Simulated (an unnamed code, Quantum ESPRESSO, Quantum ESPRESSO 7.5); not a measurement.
# Thickness dependence of honeycomb BP

Aim: screening, gap and ionisation potential of honeycomb BP against the number of layers.

Calculated with Quantum ESPRESSO 7.5; plane-wave DFT, PBE, GBRV ultrasoft pseudopotentials (geometry by the unnamed code with PAW datasets; geometry under PBE and PBE-D3(BJ)).

### Step 1. Starting point

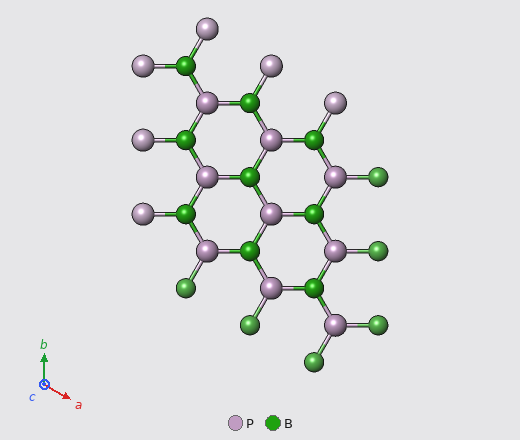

The starting structure, seen from above (phosphorus pink, boron green). 3×3×1 cells are drawn. Some periodic images of atoms are drawn too.

The cell holds 2 atoms: 1 P and 1 B. Its edges and angles: a = 3.210 Å, b = 3.210 Å, c = 17.000 Å, α = 90.0°, β = 90.0°, γ = 120.0°. It derives from BP. Vacuum lies along c.

This sheet is a model structure: its symmetry is held, and its stability is not tested here.

### Step 2. Geometry from the unnamed code, 1 layer

A relaxation in the unnamed code fixes the structure of this slab for the runs on it.

input.yaml reads:

```yaml
crystal:
  lattice:
    - [3.21, 0.0, 0.0]
    - [-1.605, 2.7799415461, 0.0]
    - [0.0, 0.0, 17.0]
  atoms:
    - { symbol: P, position: [0.6666666667, 0.3333333333, 0.5] }
    - { symbol: B, position: [0.3333333333, 0.6666666667, 0.5] }
kpoints:
  mp_grid: { grid: [12, 12, 1] }
hamiltonian:
  xc: pbe
scf:
  occupations: { method: fermi_dirac, width: 0.05 }
  convergence: { dr2_threshold: 1.0e-08 }
efield:
  axis: 3
  dipole_correction: true
  ramp_position: 0.97
  ramp_width: 0.04
relax:
  f_tol: 0.01
  cell: { fix: [c, alpha, beta] }
output:
  write_potential: true
  write_density: true
  volumetric_format: npy
```

On the command line:

```bash
> dft run input.yaml --threads 2 --pin off --max-ram 4096MiB --backend cpu --events-out ev --progress --plain --runs-dir out
```

Numbers of over 12 decimals in the logs are rounded to 6 here.

Output:

```text
Warning: relax.cell: scf.convergence.dr2_threshold = 1e-8 eV is looser than the 2e-10 eV advised for a relaxation that steers and ends on the stress (1e-10 eV for each atom of the cell: 2). What an SCF threshold leaves in a stress goes as its square root, and in the free energy as the threshold itself, and one threshold admits the most on a small cell: [figures from the program's tests cut] Set scf.convergence.dr2_threshold to 2e-10 eV or tighter. The threshold is an SCF's pass mark: one that does not reach it within its budget of iterations ends unconverged, or closes short of it on a stop that the run arms, and scf.convergence.dr2_threshold's page says what that costs each kind of run
Engine: dft, x86_64-unknown-linux-gnu
Pseudopotentials: kind: paw
Pseudopotential: P, paw, valence charge 5, recommended cutoff 420 eV (normal), P.paw
Pseudopotential: B, paw, valence charge 3, recommended cutoff 420 eV (normal), B.paw
Functional definition: PBE
  parameter kappa = 0.804
  parameter beta = 0.066725
  exchange = pbe_x(kappa = kappa, mu = beta*pi^2/3)
  correlation = pbe_c(beta = beta)
Crystal: 2 atoms, lattice volume = 151.701 Å³
Basis set: ecut = 420 eV, 2985 PW (Γ), exchange–correlation on 48×48×240 points (8 copies of the dense FFT grid, shifted against one another)
Bands: 8, of which v1, the nominal top of the filled ones, is band 4 counted from 1 (3 counted from 0)
Symmetry: 6 space group operations
k-points: 19 of 144 (time reversal used)
Non-local potential: P, projectors of the file, l = 0: 2, l = 1: 2, l = 2: 2
Non-local potential: B, projectors of the file, l = 0: 2, l = 1: 2, l = 2: 1
PAW form: soft (Blöchl's): semilocal exchange-correlation on the pseudo side does not see the compensation charge
PAW one-centre angular grid: P, 110 points (default); XC on 64 Gauss nodes
PAW one-centre angular grid: B, 110 points (default); XC on 64 Gauss nodes
Initial density: superposition of atomic densities (neutral atoms: chi_scale 0, normalization atom), corrected by the library's trained network
Initial wavefunctions: pseudopotential atomic-orbital guess
Functional: x = pbe(κ = 0.804, μ = 0.219515), c = pbe(β = 0.066725)
SCF iter   1: F=—  HF=-911.681559 eV  |F-HF|=—  |Δ(HF+E_count)|=         —  Δρ=1.03e-3  dr2=1.75e-3  ethr=1.77e-3  p=-0.000 e·Å  D=-3.25e-4 V/Å  ΔV_dip=0.01 eV  dr2_dipole=8.73e-8  V_vac-E_F(+/−)=4.62/4.61 eV  ⟨swp⟩=6.9  Hψ=1541  notcnv=0
efield: sawtooth ramp at fractional position 0.9700 (set: `efield.ramp_position`, or a place that a band, a saddle search or an elastic batch's reference lends), width 0.0400; the density the first Hamiltonian is built on has a dipole p = -0.000 e·Å; the dipole correction subtracts the counter field D = -3.25e-4 V/Å, which shifts the + side's vacuum level by +0.01 eV against the − side's; the planar-averaged density in the ramp window peaks in size at 4.4e-5 e/Å³
preconditioner: auto → none  [insulator: Δε(μ)=0.860 eV  Ē_g=11.230 eV  σ=0.050 eV  W_gap=1.00  n_scr=8 (ndim 8)  ℏωp=8.5 eV  f_vac=0.715  D(μ)=0.00/eV (n_scr^D=0)  ε∞_Penn≈1.6]
SCF iter   2: F=—  HF=-911.683240 eV  |F-HF|=—  |Δ(HF+E_count)|=   1.68e-3  Δρ=3.83e-4  dr2=2.01e-4  ethr=2.18e-5  p=-0.000 e·Å  D=-9.66e-5 V/Å  ΔV_dip=0.00 eV  dr2_dipole=1.78e-11  V_vac-E_F(+/−)=4.64/4.64 eV  ⟨swp⟩=2.6  Hψ=471  notcnv=0
SCF iter   3: F=—  HF=-911.683565 eV  |F-HF|=—  |Δ(HF+E_count)|=   3.25e-4  Δρ=1.63e-4  dr2=3.08e-5  ethr=2.52e-6  p=-0.000 e·Å  D=-9.59e-5 V/Å  ΔV_dip=0.00 eV  dr2_dipole=2.65e-8  V_vac-E_F(+/−)=4.66/4.65 eV  ⟨swp⟩=2.7  Hψ=276  notcnv=0
SCF iter   4: F=—  HF=-911.683643 eV  |F-HF|=—  |Δ(HF+E_count)|=   7.83e-5  Δρ=2.61e-5  dr2=1.59e-6  ethr=3.84e-7  p=0.000 e·Å  D=1.14e-4 V/Å  ΔV_dip=-0.00 eV  dr2_dipole=8.73e-8  V_vac-E_F(+/−)=4.67/4.67 eV  ⟨swp⟩=2.4  Hψ=280  notcnv=0
SCF iter   5: F=—  HF=-911.683637 eV  |F-HF|=—  |Δ(HF+E_count)|=   6.01e-6  Δρ=1.53e-5  dr2=1.93e-6  ethr=1.99e-8  p=-0.000 e·Å  D=-2.23e-4 V/Å  ΔV_dip=0.00 eV  dr2_dipole=3.37e-7  V_vac-E_F(+/−)=4.67/4.67 eV  ⟨swp⟩=2.4  Hψ=244  notcnv=0
SCF iter   6: F=—  HF=-911.683637 eV  |F-HF|=—  |Δ(HF+E_count)|=   2.00e-7  Δρ=6.17e-6  dr2=1.46e-7  ethr=1.99e-8  p=0.000 e·Å  D=4.79e-5 V/Å  ΔV_dip=-0.00 eV  dr2_dipole=1.53e-8  V_vac-E_F(+/−)=4.67/4.67 eV  ⟨swp⟩=2.1  Hψ=191  notcnv=0
SCF iter   7: F=-911.683637 eV  HF=-911.683637 eV  |F-HF|=4.43e-8  |Δ(HF+E_count)|=   7.44e-8  Δρ=1.07e-6  dr2=1.89e-9  ethr=1.25e-10  p=0.000 e·Å  D=3.69e-6 V/Å  ΔV_dip=-0.00 eV  dr2_dipole=1.08e-10  V_vac-E_F(+/−)=4.67/4.67 eV  ⟨swp⟩=8.6  Hψ=992  notcnv=0
SCF 1 converged in 7 iterations: F = -911.683637 eV  dr2 = 1.89e-9
  greatest PAW one-centre occupation: 0.776 electrons in one spin orbital (limit 2), on the P atom at site 0 (counted from 0), in its partial waves of l = 0
relax step   1: F+E_penalty+E_count = -911.68363694 eV  Δ(F+E_penalty+E_count) = +0.000e0 eV  max|allowed force component| = 6.850e-6 eV/Å  Δτ_max = 0.0000 Å  P = +0.091 GPa  Ω = 151.701 Å³  fix = [c, alpha, beta]  reactions: c -0.000 GPa  (7 SCF iters, accepted)
Crystal: 2 atoms, lattice volume = 151.885 Å³
Initial density: handed on by an earlier stage of this run
Initial wavefunctions: those handed on with the density
iter 1 solved again at ethr=4.38e-7 eV; its pass at ethr=3.10e-3 eV (dr2=3.51e-5 eV) is discarded
SCF iter   1: F=—  HF=-911.683754 eV  |F-HF|=—  |Δ(HF+E_count)|=         —  Δρ=1.25e-4  dr2=3.69e-5  ethr=4.38e-7  p=0.000 e·Å  D=3.69e-6 V/Å  ΔV_dip=-0.00 eV  dr2_dipole=1.16e-10  V_vac-E_F(+/−)=4.67/4.67 eV  ⟨swp⟩=2.2  Hψ=1382  notcnv=0
efield: sawtooth ramp at fractional position 0.9700 (set: `efield.ramp_position`, or a place that a band, a saddle search or an elastic batch's reference lends), width 0.0400; the density the first Hamiltonian is built on has a dipole p = 0.000 e·Å; the dipole correction subtracts the counter field D = 3.69e-6 V/Å, which shifts the + side's vacuum level by -0.00 eV against the − side's; the planar-averaged density in the ramp window peaks in size at 1.5e-7 e/Å³
preconditioner: auto → none  [insulator: Δε(μ)=0.899 eV  Ē_g=11.233 eV  σ=0.050 eV  W_gap=1.00  n_scr=8 (ndim 8)  ℏωp=8.5 eV  f_vac=0.719  D(μ)=0.00/eV (n_scr^D=0)  ε∞_Penn≈1.6]
SCF iter   2: F=—  HF=-911.683740 eV  |F-HF|=—  |Δ(HF+E_count)|=   1.40e-5  Δρ=3.60e-5  dr2=2.39e-6  ethr=4.38e-7  p=-0.000 e·Å  D=-4.62e-6 V/Å  ΔV_dip=0.00 eV  dr2_dipole=1.33e-10  V_vac-E_F(+/−)=4.67/4.67 eV  ⟨swp⟩=2.1  Hψ=213  notcnv=0
[...]
Crystal: 2 atoms, lattice volume = 152.078 Å³
iter 1 solved again at ethr=4.87e-7 eV; its pass at ethr=3.10e-3 eV (dr2=3.90e-5 eV) is discarded
SCF iter   1: F=—  HF=-911.683773 eV  |F-HF|=—  |Δ(HF+E_count)|=         —  Δρ=1.32e-4  dr2=4.12e-5  ethr=4.87e-7  p=0.000 e·Å  D=1.13e-6 V/Å  ΔV_dip=-0.00 eV  dr2_dipole=7.45e-12  V_vac-E_F(+/−)=4.67/4.67 eV  ⟨swp⟩=2.3  Hψ=1399  notcnv=0
efield: sawtooth ramp at fractional position 0.9700 (set: `efield.ramp_position`, or a place that a band, a saddle search or an elastic batch's reference lends), width 0.0400; the density the first Hamiltonian is built on has a dipole p = 0.000 e·Å; the dipole correction subtracts the counter field D = 1.13e-6 V/Å, which shifts the + side's vacuum level by -0.00 eV against the − side's; the planar-averaged density in the ramp window peaks in size at 1.4e-7 e/Å³
preconditioner: auto → none  [insulator: Δε(μ)=0.901 eV  Ē_g=11.227 eV  σ=0.050 eV  W_gap=1.00  n_scr=8 (ndim 8)  ℏωp=8.5 eV  f_vac=0.719  D(μ)=0.00/eV (n_scr^D=0)  ε∞_Penn≈1.6]
SCF iter   2: F=—  HF=-911.683760 eV  |F-HF|=—  |Δ(HF+E_count)|=   1.29e-5  Δρ=3.80e-5  dr2=2.69e-6  ethr=4.87e-7  p=-0.000 e·Å  D=-9.74e-7 V/Å  ΔV_dip=0.00 eV  dr2_dipole=6.86e-12  V_vac-E_F(+/−)=4.67/4.67 eV  ⟨swp⟩=2.1  Hψ=213  notcnv=0
SCF iter   3: F=—  HF=-911.683750 eV  |F-HF|=—  |Δ(HF+E_count)|=   1.02e-5  Δρ=1.16e-5  dr2=1.70e-7  ethr=3.36e-8  p=0.000 e·Å  D=8.51e-7 V/Å  ΔV_dip=-0.00 eV  dr2_dipole=4.28e-12  V_vac-E_F(+/−)=4.67/4.67 eV  ⟨swp⟩=2.2  Hψ=224  notcnv=0
SCF iter   4: F=—  HF=-911.683750 eV  |F-HF|=—  |Δ(HF+E_count)|=   2.39e-8  Δρ=4.11e-6  dr2=1.71e-8  ethr=2.13e-9  p=-0.000 e·Å  D=-1.23e-6 V/Å  ΔV_dip=0.00 eV  dr2_dipole=1.06e-11  V_vac-E_F(+/−)=4.68/4.68 eV  ⟨swp⟩=2.7  Hψ=229  notcnv=0
SCF iter   5: F=-911.683750 eV  HF=-911.683750 eV  |F-HF|=1.42e-9  |Δ(HF+E_count)|=   1.37e-9  Δρ=7.32e-7  dr2=1.76e-9  ethr=1.25e-10  p=0.000 e·Å  D=5.72e-6 V/Å  ΔV_dip=-0.00 eV  dr2_dipole=2.22e-10  V_vac-E_F(+/−)=4.68/4.68 eV  ⟨swp⟩=9.2  Hψ=810  notcnv=0
SCF 3 converged in 5 iterations: F = -911.683750 eV  dr2 = 1.76e-9
relax step   3: F+E_penalty+E_count = -911.68374984 eV  Δ(F+E_penalty+E_count) = -1.796e-5 eV  max|allowed force component| = 9.188e-6 eV/Å  Δτ_max = 0.0000 Å  P = +0.000 GPa  Ω = 152.078 Å³  energy of the carried Pulay correction = -4.807e-5 eV  fix = [c, alpha, beta]  reactions: c -0.000 GPa  (5 SCF iters, accepted)
Initial wavefunctions: pseudopotential atomic-orbital guess (no wavefunctions were taken with the density)
iter 1 solved again at ethr=1.44e-6 eV; its pass at ethr=3.10e-3 eV (dr2=1.15e-4 eV) is discarded
SCF iter   1: F=—  HF=-911.683807 eV  |F-HF|=—  |Δ(HF+E_count)|=         —  Δρ=2.64e-6  dr2=2.78e-9  ethr=1.44e-6  p=0.000 e·Å  D=5.72e-6 V/Å  ΔV_dip=-0.00 eV  dr2_dipole=2.24e-10  V_vac-E_F(+/−)=4.68/4.68 eV  ⟨swp⟩=3.6  Hψ=2071  notcnv=0
efield: sawtooth ramp at fractional position 0.9700 (set: `efield.ramp_position`, or a place that a band, a saddle search or an elastic batch's reference lends), width 0.0400; the density the first Hamiltonian is built on has a dipole p = 0.000 e·Å; the dipole correction subtracts the counter field D = 5.72e-6 V/Å, which shifts the + side's vacuum level by -0.00 eV against the − side's; the planar-averaged density in the ramp window peaks in size at 1.4e-7 e/Å³
eigensolver tolerance schedule: the retry pair's looser diagonalisation over-reported the residual by 41365.52 of it (diagonalisation noise at an unbounded share of the residual, at the tolerance the schedule requests for it); recorded, not acted on — ethr = c·dr2/N_el stays at c = 1.0e-1
preconditioner: auto → none  [insulator: Δε(μ)=0.897 eV  Ē_g=11.230 eV  σ=0.050 eV  W_gap=1.00  n_scr=8 (ndim 8)  ℏωp=8.5 eV  f_vac=0.719  D(μ)=0.00/eV (n_scr^D=0)  ε∞_Penn≈1.6]
SCF iter   2: F=—  HF=-911.683798 eV  |F-HF|=—  |Δ(HF+E_count)|=   8.70e-6  Δρ=1.52e-6  dr2=2.03e-9  ethr=3.47e-11  p=-0.000 e·Å  D=-5.83e-6 V/Å  ΔV_dip=0.00 eV  dr2_dipole=2.19e-10  V_vac-E_F(+/−)=4.68/4.68 eV  ⟨swp⟩=14.2  Hψ=1345  notcnv=0
SCF iter   3: F=-911.683798 eV  HF=-911.683798 eV  |F-HF|=9.62e-10  |Δ(HF+E_count)|=  3.72e-10  Δρ=1.10e-6  dr2=3.94e-10  ethr=2.54e-11  p=0.000 e·Å  D=1.14e-6 V/Å  ΔV_dip=-0.00 eV  dr2_dipole=1.04e-11  V_vac-E_F(+/−)=4.68/4.68 eV  ⟨swp⟩=6.7  Hψ=812  notcnv=0
SCF 4 converged in 3 iterations: F = -911.683798 eV  dr2 = 3.94e-10
relax step   4: F+E_penalty+E_count = -911.68379846 eV  Δ(F+E_penalty+E_count) = -4.862e-5 eV  max|allowed force component| = 2.428e-6 eV/Å  Δτ_max = 0.0000 Å  P = +0.001 GPa  Ω = 152.078 Å³  fix = [c, alpha, beta]  reactions: c -0.000 GPa  stress off target by 9.80e-4 GPa on what of the cell is left free  SCF on the basis re-selected at this cell (its energy is not comparable with the rows above)  (3 SCF iters)
basis re-selected at this cell: Δ(F+E_penalty+E_count) = -4.862e-5 eV, ΔP = +0.000 GPa vs the last step (what re-selecting the basis moved, of the pressure what is left beyond the Pulay correction that the steps carried, after the strain that the cell walked since its last selection, with what the two solves' SCF thresholds leave and, on support functions, any second-order correction that the steps lacked; it is no m [...]
SCF converged after 3 iterations
Free energy (F): -911.683798 eV
Harris-Foulkes:  -911.683798 eV  (|F-HF|=9.62e-10)
Internal energy: -911.683795 eV  (E = F + TS)
E sigma→0 (E₀):  -911.683797 eV
Entropy (-TS):   -0.000004 eV (-0.002 meV/atom)
Fermi energy:    -2.503500 eV
Dipole field:    D = -0.000004 V/Å  (p = -0.000003 e·Å, saw-weighted, corrected)
Work function:   Φ+ = 4.6752 eV   Φ− = 4.6751 eV
Levels:          The Fermi level and band energies are counted from a zero that moves with the ramp; work functions are not
--- Per-component energies (eV) ---
  E_band       = -71.729240
  E_kinetic    = 118.413040
  E_local      = -1526.885022  (includes V_loc(G=0)·N_el)
  E_nonlocal   = 45.928895
  E_hartree    = 699.510133
  E_xc         = -92.986482
  E_vxc        = -97.888722  (∫ρ·V_xc dr)
  E_paw        = -648.085863  (= ΣΔE_a)
  E_vpaw       = -10.317840  (= ΣTr[D̂ρ^β])
  E_aug_tail   = 0.000000  (compensation charges beyond the density's cutoff)
  E_efield     = 0.000000  (sawtooth field / dipole correction)
  E_vefield    = 0.000005  (∫n·V_field dr)
  E_ewald      = 492.421504
  E_smearing   = -0.000004  (= −TS)
  E_closure    = 0.000000  (closes the sum)
  Σ components = -911.683798   (vs F -911.683798, Δ=0.00e0)
--- Forces (eV/Å), atoms counted from 1 ---
  atom   1  P     -0.00000000     0.00000000     0.00000184
  atom   2  B     -0.00000000     0.00000000     0.00000670
  max |Σ_I F_I| component: 8.54e-6 eV/Å
--- Stress (GPa, compression-positive) ---
        0.000980      -0.000000       0.000000
       -0.000000       0.000980      -0.000000
        0.000000      -0.000000      -0.000152
  P = ⅓ Tr σ = 0.0006 GPa (0.006 kbar)
--- Band table (eV; the first three rows and the last of 19) ---
  k-point 0: bands = ["-16.6293", "-7.0868", "-4.6137", "-4.6137", "0.8078", "1.6956", "1.6956", "1.9898"]
  k-point 1: bands = ["-16.5239", "-6.9724", "-5.1499", "-4.8173", "0.9247", "1.5085", "2.1212", "2.1233"]
  k-point 2: bands = ["-16.2109", "-6.6320", "-6.4113", "-5.2881", "0.9931", "1.4082", "2.5123", "2.9485"]
  k-point 18: bands = ["-13.2083", "-10.8615", "-9.2103", "-2.9520", "-2.0550", "3.4300", "4.3185", "5.4914"]
--- Relaxed structure (3 steps of the walk, 3 accepted, 1 SCFs on fresh bases) ---
  F+E_penalty+E_count = -911.68379846 eV   max|allowed force component| = 2.428e-6 eV/Å   (the final SCF, on the basis selected at the relaxed cell)
  cell:  # Å, volume = 152.0783 Å³
    - [3.213985, 1.4749009745317269e-19, 0]
    - [-1.606993, 2.783393, 0]
    - [0, 0, 17.0]
  atoms:
    - { symbol: P, position: [0.666667, 0.333333, 0.500000] }
    - { symbol: B, position: [0.333333, 0.666667, 0.500000] }
```

The job ended after 5.8 s (2 threads of AMD EPYC 7R13 (Zen 3), shared host; peak memory 0.45 GiB; 9.8 s of CPU time).

Step by step:

| step | energy less that of the first step (eV) | largest force component (eV/Å) | pressure (GPa) | volume (Å³) |
| --- | --- | --- | --- | --- |
| 1 | 0.0000 | 0.0000 | 0.09 | 151.70 |
| 2 | -0.0001 | 0.0000 | 0.05 | 151.88 |
| 3 | -0.0001 | 0.0000 | 0.00 | 152.08 |
| 4* | -0.0002 | 0.0000 | 0.00 | 152.08 |

Relaxation steps marked * repeat the geometry before them on a plane-wave basis chosen anew for their cell, so energy and pressure can jump there.

Forces are held to the 6 operations that the run works with; a distortion that breaks them can't arise in this run.

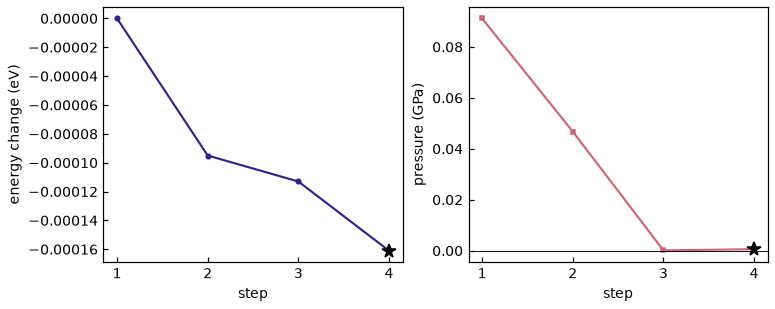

Energy and pressure along the relaxation. Stars mark steps on a basis chosen anew.

| cell as run | before | after | change |
| --- | --- | --- | --- |
| a (Å) | 3.210 | 3.214 | +0.1 % |
| b (Å) | 3.210 | 3.214 | +0.1 % |

The relaxed structure:

```
P B
1.0
     3.21399    0.00000    0.00000
    -1.60699    2.78339    0.00000
     0.00000    0.00000   17.00000
P B
1 1
Cartesian
  1.6070 0.9278 8.5000
  0.0000 1.8556 8.5000
```

This step gave:

* free energy: -911.6838 eV
* Fermi energy: -2.503 eV
* gap by band count: 0.8971 eV
* symmetry operations: 6
* dipole along the normal: -3.21e-6 e·Å
* vacuum level at the upper face over a Fermi level inside the gap: 4.675 eV
* vacuum level at the lower face over a Fermi level inside the gap: 4.675 eV

[end of part 1 of 7]

[Logs are printed without paths, hosts, clocks, repeated set-up lines and the standing remarks that a program may print on its own settings, such as how far it seeks lower states.]

[Hosts, paths, dates, database ids (printed as entryN), source tags and the programs' standing remarks are cut or masked in the printed files.]

[Maps of the electrostatic potential energy from the unnamed code leave out the sawtooth potential of an applied field or a dipole correction, so their vacuum need not be flat; planar profiles and work functions include it.]
